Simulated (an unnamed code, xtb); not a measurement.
## Ligand exchange: NaCl + CH2BrI → NaI + CH2BrCl

Species: NaCl, singlet; CH2BrI (bromoiodomethane) `BrCI`, singlet; NaI (Sodium Iodide), singlet; CH2BrCl (bromochloromethane) `ClCBr`, singlet. The partners trade Cl for I: Na–Cl and C–I bonds give way to Na–I and C–Cl.

Shapes, held fixed at every level: PBE0-D4/def2-TZVP. Programs: unnamed code, xtb 6.7.1. The zero-point and thermal change to 298 K, harmonic and unscaled (PBE0-D4/def2-TZVP), is +2.0 kJ/mol.

```tsv
level	kind	ΔH(298 K) (kJ/mol)	less CCSD(T)/def2-TZVPP	core time (sum over the molecules)
GFN2-xTB	semi-empirical	-45.5	-32.9	–
HF/def2-SVP	Hartree–Fock	-34.5	-21.9	–
HF/def2-TZVPP	Hartree–Fock	-32.7	-20.1	–
r2SCAN-D4/def2-TZVPP	meta-GGA	-16.9	-4.3	18 s
B3LYP-D4/def2-TZVPP	global hybrid	-12.9	-0.3	14 s
BHLYP-D4/def2-TZVPP	global hybrid	-18.9	-6.3	12 s
r2SCAN0-D4/def2-TZVPP	global hybrid	-21.5	-8.9	19 s
CCSD(T)/def2-SVP	coupled cluster or CI	-30.5	-17.9	8.3 s
CCSD(T)/def2-TZVPP	coupled cluster or CI	-12.6	0.0	59 s
```

The highest level, CCSD(T)/def2-TZVPP, gives ΔH(298 K) = -12.6 kJ/mol; the levels span -45.5 to -12.6. The column of differences is taken from that level and isn't an error. No measured value is set beside it here. For atoms past krypton def2 sets carry core potentials with scalar relativity. Relativity is left out for Br. Outer-core shells of Br, I, Na are correlated in most correlated rows, in sets that cover them unevenly. Core time is wall time times threads, on shared x86 and Arm servers, and rough.

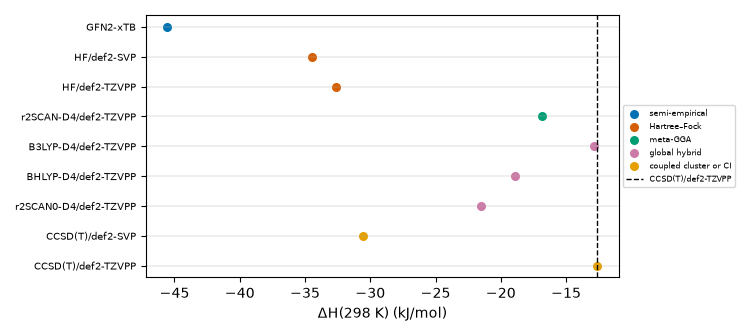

The values of the table, level by level.

Timing: 34 timed runs behind this (inputs of 2 to 5 atoms), on 1 to 4 threads of various AMD EPYC, Arm Neoverse and Intel Xeon processors (where recorded). For example: PBE0-D4/def2-TZVP vibrational analysis in the unnamed code (4 runs), 4.3 to 32 s each on 2 to 4 threads. Each time covers all that its run computed. Some hosts were shared, and the unnamed code was a development build.
